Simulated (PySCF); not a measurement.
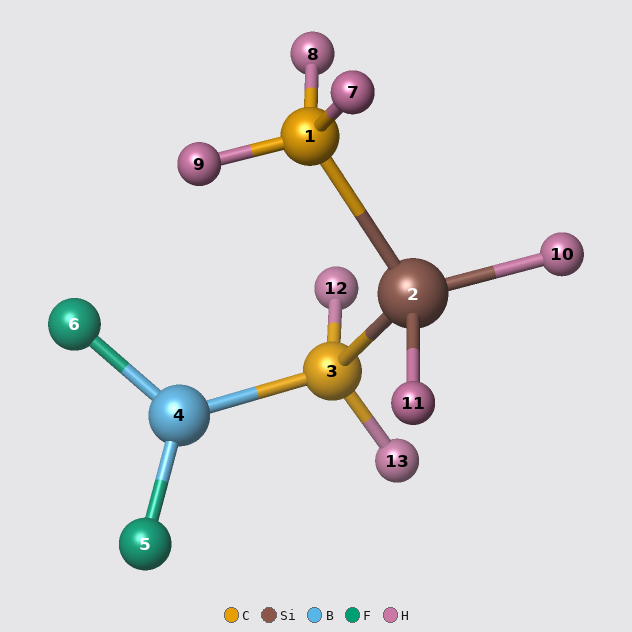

The atoms are numbered. Computed geometry: PBE0-D3(BJ)/def2-SVP optimisation. No frequency run is at hand to confirm it as a minimum.

Q: How are the neighbours of atom 2 arranged?

A: Si2 has 4 neighbours (C1 at 1.88, C3 at 1.90, H10 at 1.50, H11 at 1.50 Å); the arrangement is tetrahedral.

Q: How are the neighbours of atom 3 arranged?

A: C3 has 4 neighbours (Si2 at 1.90, B4 at 1.55, H12 at 1.10, H13 at 1.10 Å); the arrangement is tetrahedral.

Q: How are the neighbours of atom 1 arranged?

A: C1 has 4 neighbours (Si2 at 1.88, H7 at 1.10, H8 at 1.10, H9 at 1.10 Å); the arrangement is tetrahedral.

Q: Describe the coordination of atom 4.

A: B4 has 3 neighbours (C3 at 1.55, F5 at 1.32, F6 at 1.33 Å); the arrangement is trigonal planar.

Q: What is the dihedral angle Si2–C3–B4–F5?

A: 93° in size, that is about perpendicular.

The PBE0-D3(BJ)/def2-SVP geometry optimisation behind this (13 atoms in its input) took 70 s of wall time on one thread of Arm Neoverse V1, with a peak memory of 0.51 GiB. The host was shared, so the time is rough.
